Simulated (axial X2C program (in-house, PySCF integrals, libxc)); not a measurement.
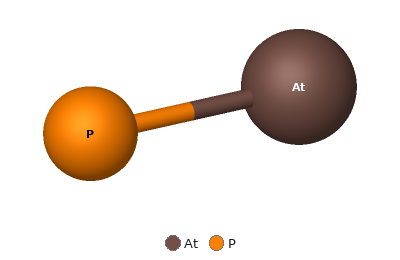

Figure 1. The molecule at the reference distance of 2.511 Å.

## Relativistic diatomic calculation for AtP

- system: AtP, single determinant with Ω = 1.
- method: PBE, two-component X2C with atomic mean-field Coulomb and Gaunt terms, At dyall-cv3z, P dyall-v3z (cores contracted) (axial X2C program (in-house, PySCF integrals, libxc))

### Key numbers

- outcome: converged
- bond length rₑ: 2.528 Å
- ωₑ: 308.0 cm⁻¹
- energy at the minimum: −23227.05961 hartree
- depth below the fragments: 1.92 eV
- hardware: 1 thread of Intel Xeon @ 2.60GHz (Ice Lake), 24 GiB of memory available, shared host
- wall time: 8.2 s
- peak memory: 0.73 GiB

### The input
```
{"zs": [85, 15], "q": 0, "bas": ["dyall-cv3z", "dyall-v3z"], "levels": ["PBE0", "HF", "PBE"], "cc": true, "r0": 2.58, "thr": -1.0, "nmax": 90, "npts": 10, "nst": 2, "ntry": 6}
```

The line is the task of a batch: nuclear charges, charge, bases, the levels to run, a first guess of the distance and further settings. This report covers PBE with spin-orbit coupling. The log is that of the reference distance 2.511 Å.

Launched within a batch (the task file carries these settings):
```bash
python <driver script> task.json out
```

### Output
```
two-component X2C + atomic mean field  PBE
basis functions 194  fitting functions 1111  grid points 5083
iter        total energy     max residual
   1     -23227.054558372     3.84e-01
   2     -23227.058838599     8.25e-03
   3     -23227.059454039     4.45e-02
   4     -23227.059529574     2.67e-03
   5     -23227.059552452     8.13e-03
   6     -23227.059557031     9.48e-04
   7     -23227.059557545     1.36e-03
   8     -23227.059557867     2.98e-04
   9     -23227.059557878     2.27e-05
  10     -23227.059557881     3.60e-05
  11     -23227.059557881     5.53e-06
converged
one-electron -32214.32471718  Coulomb 9186.21608179  exact exchange 0.00000000  xc functional -444.63070384  nuclear repulsion 268.69810590  atomic mean-field constant -23.01832455
```

### The points of the curve

```csv
R (Å),E (hartree),"dipole (D; origin at the first atom, positive when the second is positive)",highest filled (eV),lowest empty (eV)
2.185,−23227.025794,−1.72,−4.53,−3.68
2.285,−23227.045090,−1.52,−4.70,−3.78
2.360,−23227.053433,−1.36,−4.82,−3.86
2.436,−23227.057929,−1.19,−4.93,−3.93
2.511,−23227.059558,−1.02,−5.03,−3.99
2.599,−23227.058820,−0.83,−5.13,−4.05
2.687,−23227.056083,−0.65,−5.22,−4.11
2.800,−23227.050710,−0.42,−5.32,−4.18
2.938,−23227.042603,−0.18,−5.40,−4.28
3.139,−23227.030027,0.12,−5.46,−4.53
```

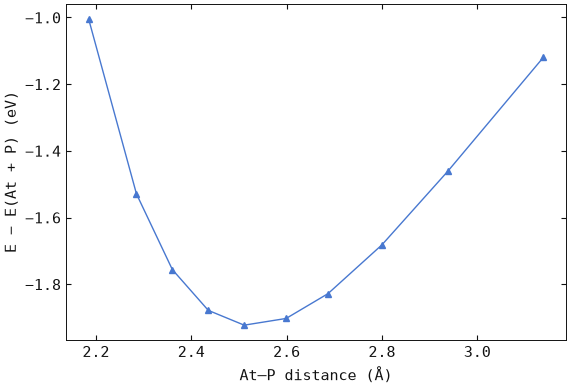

Figure 2. Energy at 10 bond lengths, for one set of occupations held fixed; the line joins the points. A polynomial of degree 6 through 9 points gives rₑ = 2.528 Å, ωₑ = 308.0 cm⁻¹, ωₑxₑ = 1.2 cm⁻¹ and Bₑ = 0.09773 cm⁻¹. The minimum lies 1.92 eV below At + P, each computed as one determinant at the same level.

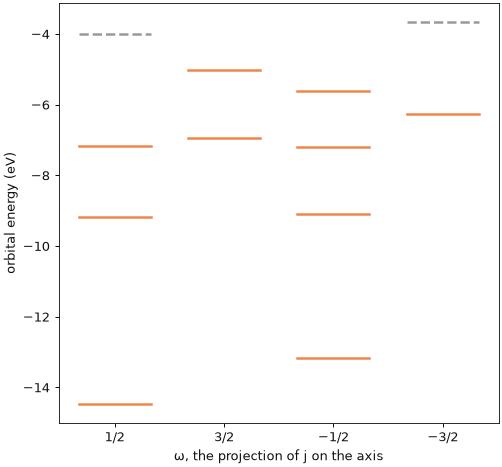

Figure 3. Orbital energies near the frontier at 2.51 Å, filled (solid) and empty (dashed). The highest filled spinor (3/2; 48 % At p, 48 % P p) lies at −5.03 eV, the lowest empty one (1/2; 89 % P p, 6 % At p) at −3.99 eV.
